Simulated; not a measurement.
# Electron bands of P

Two layers of P; a = 3.270 Å in the plane. The bands below were taken from a PBE calculation by the program (a plane-wave cutoff of 420 eV and 6 × 6 × 1 k-points). Dots are the computed points. Zero is the top of the valence band.

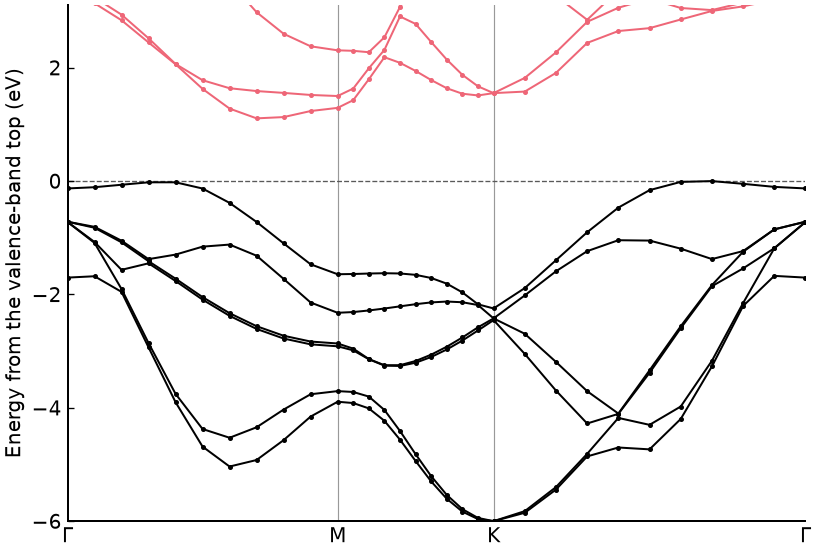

Along this path the valence-band top lies between Γ and K (about 30 % of the way from Γ) and the conduction-band bottom between M and Γ (about 30 % of the way from M). The gap between them is 1.11 eV and indirect; the smallest vertical gap is 1.66 eV, between M and Γ (about 40 % of the way from M). The uppermost set of filled bands, six in number, spans 6.0 eV on these lines. Gaps from PBE tend to fall short of measured ones, often by a third or more.

| point | highest filled (eV) | lowest empty (eV) | difference (eV) |
| --- | --- | --- | --- |
| Γ | −0.13 | 3.20 | 3.33 |
| M | −1.64 | 1.29 | 2.94 |
| K | −2.25 | 1.55 | 3.80 |

Some of these levels lie outside the frame of the plot.

The run (SCF and bands, PBE, P, 4 atoms, k-mesh 6×6×1, cutoff 420 eV) took 2.1 s on 1 × NVIDIA GB200 (shared by up to 2 runs) with 32 threads of Arm Neoverse V2, shared host.
